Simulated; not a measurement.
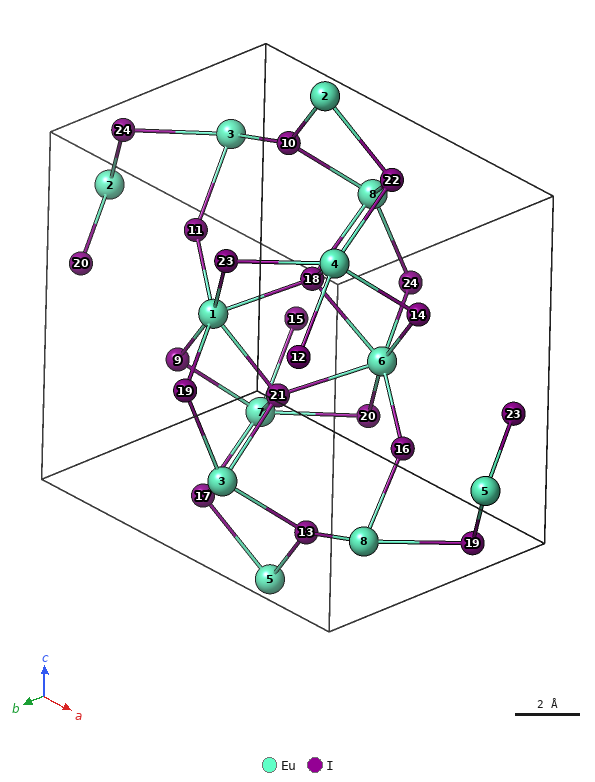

**Figure 1.** The structure as given in the input (ball-and-stick view of the cell of the calculation, seen at an oblique angle; atoms are numbered from 1 in the order of the input). An atom can appear more than once, as a periodic image. Near neighbours in the periodic cell (some may lie outside the picture): Eu has 7 I at 3.18 to 3.52 Å; I has 3 Eu at 3.18 to 3.38 Å; I has 4 Eu at 3.29 to 3.52 Å.

# EuI$_{2}$ (charge +1): single-point calculation (part 1 of 2)

- system: EuI$_{2}$ (defect cell, 24 atoms in the cell, total charge +1)
- method: DFT PBE+U, scalar-relativistic, plane waves, PAW, Ueff = 6 eV on Eu f, spin-polarised

It belongs to a series of runs on one base structure; here: search for the state of the open shells. Figures and captions count atoms from 1; the log counts them from 0 in places.

The program's output:
```
Eu: projections on atomic orbitals take those of the free atom [Kr 4d10] 4f7 5s2 5p6 5d0 6s2, of charge +0.00 (hamiltonian.pseudopotentials.projection_atoms); the dataset's partial waves leave at most 1.0e-3 of an orbital's norm unspanned inside its sphere
I: projections on atomic orbitals take those of the free atom [Kr] 4d10 5s2 5p5, of charge +0.00 (hamiltonian.pseudopotentials.projection_atoms); the dataset's partial waves leave at most 9.4e-6 of an orbital's norm unspanned inside its sphere
Engine: dft, aarch64-unknown-linux-gnu
Pseudopotentials: kind: paw
Pseudopotential: Eu, paw, valence charge 17, recommended cutoff 420 eV (normal), Eu.paw
Pseudopotential: I, paw, valence charge 17, recommended cutoff 420 eV (normal), I.paw
Functional definition: PBE
  parameter kappa = 0.804
  parameter beta = 0.06672455060314922
  exchange = pbe_x(kappa = kappa, mu = beta*pi^2/3)
  correlation = pbe_c(beta = beta)
Crystal: 24 atoms, lattice volume = 1043.971 Å³
Basis set: ecut = 420 eV, 20457 PW (Γ), exchange–correlation on 144×160×160 points (8 copies of the dense FFT grid, shifted against one another)
Bands: 280, of which v1, the nominal top of the filled ones, is band 204 counted from 1 (203 counted from 0)
Symmetry: 1 space group operations
Space group: P1 (ITA 1), of the structure as read, at distance tolerance 1.0e-4 Å
Magnetic group: BNS 1.1 (UNI 1), of the structure as read, at distance tolerance 1.0e-4 Å
k-points: 1
Non-local potential: Eu, projectors of the file, l = 0: 3, l = 1: 2, l = 2: 2, l = 3: 3
Non-local potential: I, projectors of the file, l = 0: 2, l = 1: 2, l = 2: 2, l = 3: 2
PAW form: soft (Blöchl's): semilocal exchange-correlation on the pseudo side does not see the compensation charge
PAW one-centre angular grid: Eu, 590 points (default); XC on 64 Gauss nodes
PAW one-centre angular grid: I, 590 points (default); XC on 64 Gauss nodes
Initial density: superposition of atomic densities (chi_scale 0.1, normalization cell)
Starting moments: Σ|m| = 59.48 μB on 8 of 24 sites
Initial wavefunctions: pseudopotential atomic-orbital guess
Functional: x = pbe(κ = 0.804, μ = 0.2195149727645171), c = pbe(β = 0.06672455060314922)
SCF iter   1: F=—  HF=-190368.227175 eV  |F-HF|=—  |Δ(HF+E_count)|=         —  Δρ=1.78e-1 (↑1.78e-1 ↓1.29e-1)  dr2=2.81e1  dr2_m=2.24e2  M=57.000 μB ∫|m|=59.030 μB  β_m=1.00  ethr=3.10e-3  ⟨swp⟩=7.0  Hψ=2226  notcnv=0
preconditioner: auto → Resta (q_TF=auto, 2.332 Å⁻¹)  ε∞=3.6  [insulator: Δε(μ)=0.051 eV  Ē_g=10.308 eV  σ=0.020 eV  W_gap=0.93  n_scr=224 (ndim 8)  ℏωp=16.5 eV  f_vac=0.096  D(μ)=11.09/eV (n_scr^D=54)  ε∞_Penn≈3.6]
spin=Collinear: Resta preconditioning applied to the charge; magnetization (m = ρ↑ − ρ↓) channel mixes plain (no charge-response kernel on spin).
SCF iter   2: F=—  HF=-190319.501548 eV  |F-HF|=—  |Δ(HF+E_count)|=    4.87e1  Δρ=3.38e-2 (↑3.38e-2 ↓1.33e-2)  dr2=6.83e0  dr2_m=4.80e0  M=56.218 μB ∫|m|=57.712 μB  β_m=1.00  ethr=3.10e-3  ⟨swp⟩=4.5  Hψ=1155  notcnv=0  defer=87
preconditioner: auto → Kerker (q_TF=auto, 2.332 Å⁻¹)  [metal: Δε(μ)=0.009 eV  Ē_g=10.618 eV  σ=0.020 eV  W_gap=0.24  n_scr=224 (ndim 8)  ℏωp=16.5 eV  f_vac=0.101  D(μ)=57.61/eV (n_scr^D=554)]
spin=Collinear: Kerker preconditioning applied to the charge; magnetization (m = ρ↑ − ρ↓) channel mixes plain (no charge-response kernel on spin).
SCF iter   3: F=—  HF=-190337.503902 eV  |F-HF|=—  |Δ(HF+E_count)|=    1.80e1  Δρ=7.70e-3 (↑7.70e-3 ↓3.96e-3)  dr2=1.40e0  dr2_m=1.15e-1  M=55.000 μB ∫|m|=57.596 μB  β_m=0.30  ethr=1.68e-3  ⟨swp⟩=4.5  Hψ=1215  notcnv=0  defer=89
SCF iter   4: F=—  HF=-190359.624623 eV  |F-HF|=—  |Δ(HF+E_count)|=    2.21e1  Δρ=5.34e-3 (↑5.34e-3 ↓4.34e-3)  dr2=9.29e-1  dr2_m=7.44e-2  M=55.000 μB ∫|m|=57.773 μB  β_m=1.00  ethr=3.45e-4  ⟨swp⟩=3.0  Hψ=925  notcnv=0  defer=89
SCF iter   5: F=—  HF=-190371.162857 eV  |F-HF|=—  |Δ(HF+E_count)|=    1.15e1  Δρ=5.26e-3 (↑5.26e-3 ↓1.64e-3)  dr2=2.87e-1  dr2_m=7.09e-2  M=55.000 μB ∫|m|=57.572 μB  β_m=0.30  ethr=2.28e-4  ⟨swp⟩=5.0  Hψ=913  notcnv=0  defer=89
SCF iter   6: F=—  HF=-190376.267786 eV  |F-HF|=—  |Δ(HF+E_count)|=    5.10e0  Δρ=2.61e-3 (↑2.48e-3 ↓2.61e-3)  dr2=2.05e-1  dr2_m=1.12e-2  M=55.000 μB ∫|m|=57.784 μB  β_m=1.00  ethr=7.04e-5  ⟨swp⟩=3.5  Hψ=1019  notcnv=0  defer=89
SCF iter   7: F=—  HF=-190379.011055 eV  |F-HF|=—  |Δ(HF+E_count)|=    2.74e0  Δρ=1.79e-3 (↑1.79e-3 ↓1.10e-3)  dr2=3.32e-2  dr2_m=1.20e-2  M=55.000 μB ∫|m|=57.620 μB  β_m=1.00  ethr=5.03e-5  ⟨swp⟩=4.0  Hψ=894  notcnv=0  defer=89
SCF iter   8: F=—  HF=-190380.368635 eV  |F-HF|=—  |Δ(HF+E_count)|=    1.36e0  Δρ=2.61e-3 (↑2.61e-3 ↓5.52e-4)  dr2=6.40e-2  dr2_m=2.02e-2  M=55.000 μB ∫|m|=57.488 μB  β_m=0.30  ethr=8.16e-6  ⟨swp⟩=4.0  Hψ=1038  notcnv=0  defer=89
SCF iter   9: F=—  HF=-190380.836812 eV  |F-HF|=—  |Δ(HF+E_count)|=   4.68e-1  Δρ=6.19e-4 (↑5.18e-4 ↓6.19e-4)  dr2=5.45e-3  dr2_m=2.12e-3  M=55.000 μB ∫|m|=57.597 μB  β_m=1.00  ethr=8.16e-6  ⟨swp⟩=2.5  Hψ=808  notcnv=0  defer=89
SCF iter  10: F=—  HF=-190381.095455 eV  |F-HF|=—  |Δ(HF+E_count)|=   2.59e-1  Δρ=7.02e-4 (↑7.02e-4 ↓3.04e-4)  dr2=9.17e-3  dr2_m=6.87e-4  M=55.000 μB ∫|m|=57.629 μB  β_m=1.00  ethr=1.34e-6  ⟨swp⟩=2.5  Hψ=786  notcnv=0  defer=89
SCF iter  11: F=—  HF=-190381.203664 eV  |F-HF|=—  |Δ(HF+E_count)|=   1.08e-1  Δρ=3.99e-4 (↑3.99e-4 ↓1.13e-4)  dr2=1.56e-3  dr2_m=5.14e-4  M=55.000 μB ∫|m|=57.583 μB  β_m=0.30  ethr=1.34e-6  ⟨swp⟩=2.5  Hψ=796  notcnv=0  defer=89
SCF iter  12: F=—  HF=-190381.258880 eV  |F-HF|=—  |Δ(HF+E_count)|=   5.52e-2  Δρ=2.23e-4 (↑2.23e-4 ↓1.42e-4)  dr2=5.23e-4  dr2_m=2.71e-4  M=55.000 μB ∫|m|=57.586 μB  β_m=0.30  ethr=3.84e-7  ⟨swp⟩=2.0  Hψ=680  notcnv=0  defer=89
SCF iter  13: F=—  HF=-190381.286591 eV  |F-HF|=—  |Δ(HF+E_count)|=   2.77e-2  Δρ=2.61e-4 (↑2.61e-4 ↓1.37e-4)  dr2=3.63e-4  dr2_m=3.31e-4  M=55.000 μB ∫|m|=57.575 μB  β_m=0.30  ethr=1.28e-7  ⟨swp⟩=2.5  Hψ=719  notcnv=0  defer=89
Mixer restart at iter 13: flushing history
spin-set hold released at iteration 13 (site moments contracting): the magnetisation degrees of freedom join the quasi-Newton model from the next iteration; the mixer history was flushed
SCF iter  14: F=—  HF=-190381.300230 eV  |F-HF|=—  |Δ(HF+E_count)|=   1.36e-2  Δρ=1.93e-4 (↑1.93e-4 ↓1.32e-4)  dr2=1.77e-4  dr2_m=2.33e-4  M=55.000 μB ∫|m|=57.575 μB  β_m=0.65  ethr=8.92e-8  ⟨swp⟩=2.0  Hψ=776  notcnv=0  defer=89
preconditioner: auto → Resta (q_TF=auto, 2.332 Å⁻¹)  ε∞=3.0  [insulator: Δε(μ)=0.055 eV  Ē_g=12.329 eV  σ=0.020 eV  W_gap=0.95  n_scr=224 (ndim 8)  ℏωp=17.5 eV  f_vac=0.152  D(μ)=8.53/eV (n_scr^D=24)  ε∞_Penn≈3.0]
spin=Collinear: Resta preconditioning applied to the charge; magnetization (m = ρ↑ − ρ↓) channel mixes plain (no charge-response kernel on spin).
SCF iter  15: F=—  HF=-190381.314472 eV  |F-HF|=—  |Δ(HF+E_count)|=   1.42e-2  Δρ=1.85e-4 (↑1.85e-4 ↓4.30e-5)  dr2=2.68e-4  dr2_m=1.15e-4  M=55.000 μB ∫|m|=57.564 μB  β_m=0.60  ethr=4.36e-8  ⟨swp⟩=3.0  Hψ=840  notcnv=0  defer=89
SCF iter  16: F=—  HF=-190381.314398 eV  |F-HF|=—  |Δ(HF+E_count)|=   7.35e-5  Δρ=6.14e-5 (↑6.14e-5 ↓3.80e-5)  dr2=4.77e-5  dr2_m=1.67e-5  M=55.000 μB ∫|m|=57.570 μB  β_m=0.76  ethr=4.36e-8  ⟨swp⟩=2.0  Hψ=652  notcnv=0  defer=89
SCF iter  17: F=—  HF=-190381.315201 eV  |F-HF|=—  |Δ(HF+E_count)|=   8.03e-4  Δρ=9.15e-5 (↑9.15e-5 ↓1.33e-5)  dr2=1.12e-4  dr2_m=1.85e-5  M=55.000 μB ∫|m|=57.572 μB  β_m=0.59  ethr=1.17e-8  ⟨swp⟩=2.0  Hψ=844  notcnv=0  defer=89
SCF iter  18: F=—  HF=-190381.315191 eV  |F-HF|=—  |Δ(HF+E_count)|=   1.02e-5  Δρ=3.17e-5 (↑3.17e-5 ↓5.40e-6)  dr2=1.29e-5  dr2_m=2.68e-6  M=55.000 μB ∫|m|=57.568 μB  β_m=0.70  ethr=1.17e-8  ⟨swp⟩=2.0  Hψ=640  notcnv=0  defer=89
SCF iter  19: F=—  HF=-190381.315202 eV  |F-HF|=—  |Δ(HF+E_count)|=   1.09e-5  Δρ=2.35e-5 (↑2.35e-5 ↓3.05e-6)  dr2=7.11e-6  dr2_m=1.38e-6  M=55.000 μB ∫|m|=57.569 μB  β_m=0.73  ethr=3.18e-9  ⟨swp⟩=2.5  Hψ=724  notcnv=0  defer=89
SCF iter  20: F=—  HF=-190381.315205 eV  |F-HF|=—  |Δ(HF+E_count)|=   3.56e-6  Δρ=1.94e-5 (↑1.94e-5 ↓2.00e-6)  dr2=4.84e-6  dr2_m=8.99e-7  M=55.000 μB ∫|m|=57.570 μB  β_m=0.71  ethr=1.75e-9  ⟨swp⟩=2.0  Hψ=718  notcnv=0  defer=89
SCF iter  21: F=—  HF=-190381.315206 eV  |F-HF|=—  |Δ(HF+E_count)|=   9.80e-7  Δρ=1.03e-5 (↑1.03e-5 ↓1.24e-6)  dr2=1.38e-6  dr2_m=2.57e-7  M=55.000 μB ∫|m|=57.569 μB  β_m=0.74  ethr=1.19e-9  ⟨swp⟩=2.0  Hψ=716  notcnv=0  defer=89
SCF iter  22: F=—  HF=-190381.315207 eV  |F-HF|=—  |Δ(HF+E_count)|=   1.09e-7  Δρ=3.76e-6 (↑3.76e-6 ↓5.52e-7)  dr2=2.42e-7  dr2_m=3.38e-8  M=55.000 μB ∫|m|=57.569 μB  β_m=0.81  ethr=3.38e-10  ⟨swp⟩=2.0  Hψ=704  notcnv=0  defer=89
SCF iter  23: F=-190381.315207 eV  HF=-190381.315207 eV  |F-HF|=4.80e-8  |Δ(HF+E_count)|=   3.85e-8  Δρ=1.86e-6 (↑1.86e-6 ↓3.31e-7)  dr2=4.98e-8  dr2_m=7.63e-9  M=55.000 μB ∫|m|=57.569 μB  ethr=2.46e-11  ⟨swp⟩=20.5  Hψ=3595  notcnv=0
SCF 1 converged in 23 iterations: F = -190381.315207 eV  dr2 = 4.98e-8
  greatest PAW one-centre occupation: 1.000 electrons in one spin orbital (limit 2), on the Eu atom at site 0 (counted from 0), in its partial waves of l = 0
```

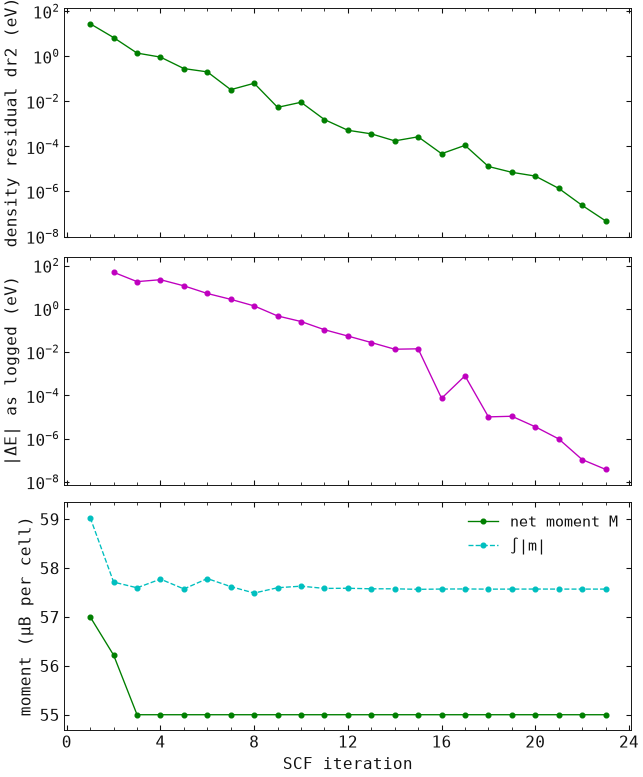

**Figure 2.** Convergence of the self-consistent field: density residual dr2, size of the energy change and magnetic moment against the SCF iteration. The residual comes down, with one marked jump up, by a factor of about 2.5, at step 17. The net moment goes from 57.0 to 55.0 μB per cell.

```
SCF converged after 23 iterations
Magnetization: 55.0000 μB (231.0000 up, 176.0000 down)
Absolute magnetization: 57.5724 μB (∫|ρ↑−ρ↓|, with the PAW one-centre terms)
Spin contamination: 0.8271 ħ² per cell (⟨S²⟩ above its minimum at these occupations)
Per-site moments (μB) at R_I (Å): [(6.862236066411687, 1.312151460424011), (6.9230937904860275, 1.3552711024450323), (6.925621072552136, 1.3552711024450323), (6.925785342595702, 1.358647374332039), (6.922478536493901, 1.3552711024450323), (6.924130483486849, 1.3586473743320393), (6.924789047648629, 1.3552711024450323), (6.925818492859566, 1.3552711024450323), (-0.08364053962826987, 1.3218673129422198), (-0.07013361095668075, 1.3552711024450323), (-0.07779177522108353, 1.312151460424011), (-0.07599777729395438, 1.3552711024450323), (-0.06701756741417232, 1.3552711024450323), (-0.06935736711757755, 1.3552711024450323), (-0.06955761372196174, 1.3552711024450323), (-0.08365291732233844, 1.336812296991514), (-0.06110405784452342, 1.3975214471228532), (-0.0641738521357137, 1.372220234756226), (-0.06973493216231538, 1.3594612990437316), (-0.0660731528457999, 1.3975214471228539), (-0.06878086317195096, 1.3810818974527639), (-0.06086569394060433, 1.3975214471228534), (-0.07008839434977715, 1.3574674034152285), (-0.058917357982725384, 1.3975214471228534)]
Free energy (F): -190381.315207 eV
Harris-Foulkes:  -190381.315207 eV  (|F-HF|=4.80e-8)
Internal energy: -190381.314164 eV  (E = F + TS)
E sigma→0 (E₀):  -190381.314685 eV
Entropy (-TS):   -0.001043 eV (-0.043 meV/atom)
Fermi energy:    5.026542 eV
--- Per-component energies (eV) ---
  E_band       = -6878.945147
  E_kinetic    = 5789.447753
  E_local      = -52674.737543  (includes V_loc(G=0)·N_el)
  E_nonlocal   = 2414.015871
  E_hartree    = 24960.563901
  E_xc         = -3443.867376
  E_vxc        = -3650.455892  (∫ρ·V_xc dr)
  E_hubbard    = 0.944146  (on-site DFT+U / exact-exchange correction)
  E_vhub       = -165.628814  (the Hubbard potential's part of the band-sum identity)
  E_paw        = -128212.037583  (= ΣΔE_a)
  E_vpaw       = -8512.704935  (= ΣTr[D̂ρ^β])
  E_aug_tail   = -0.000179  (compensation charges beyond the density's cutoff)
  E_ewald      = -39215.643154
  E_smearing   = -0.001043  (= −TS)
  E_closure    = 0.000000  (closes the sum)
  E_deformation_potential = 11.786777  (in the stress; not in F)
  Σ components = -190381.315207   (vs F -190381.315207, Δ=0.00e0)
--- Forces (eV/Å), atoms counted from 1 ---
  atom   1  Eu     0.05041823     0.02056292     0.08447302
  atom   2  Eu    -0.01852156     0.00494942     0.01743692
  atom   3  Eu     0.03588765     0.03234130    -0.02982884
  atom   4  Eu     0.03971914     0.01485531    -0.02420849
  atom   5  Eu    -0.01629349     0.00618167     0.00184570
  atom   6  Eu     0.01584770     0.02783394    -0.04396197
  atom   7  Eu     0.00690522    -0.00753610     0.00115410
  atom   8  Eu     0.00387229     0.00765290     0.01135602
  atom   9  I     -0.16571014     0.24139384     0.05241296
  atom  10  I      0.04034678    -0.03827984    -0.04096484
  atom  11  I     -0.39201423    -0.28169847     0.06792795
  atom  12  I     -0.05120126    -0.07083885     0.05508237
  atom  13  I     -0.07644911     0.01359471     0.03686224
  atom  14  I     -0.07363075     0.03412213     0.01617511
  atom  15  I      0.05566685     0.05021586    -0.04098979
  atom  16  I     -0.04004967     0.12737640    -0.32660384
  atom  17  I     -0.00087125    -0.08068632    -0.00350005
  atom  18  I      0.05537007    -0.31964311     0.24153947
  atom  19  I      0.17850152     0.06992606    -0.11501135
  atom  20  I      0.02504046    -0.01943479    -0.00258628
  atom  21  I      0.14587048     0.19685125     0.27076376
  atom  22  I      0.00079866     0.08481776     0.03446682
  atom  23  I      0.11307755    -0.17703380    -0.22143145
  atom  24  I      0.06742652     0.06247549    -0.04240972
  max |Σ_I F_I| component: 7.67e-6 eV/Å
--- Band table (eV) ---
```

The PBE+U single point behind this (24 atoms in its input) took 23 s of wall time on 8 threads of Arm Neoverse V1, with a peak memory of 2 GiB. The command was `dft run input.yaml --threads 8 --pin off --max-ram 14336MiB --backend cpu --events-out ev --progress --plain --runs-dir out`. The host was shared, and the program was a development build.
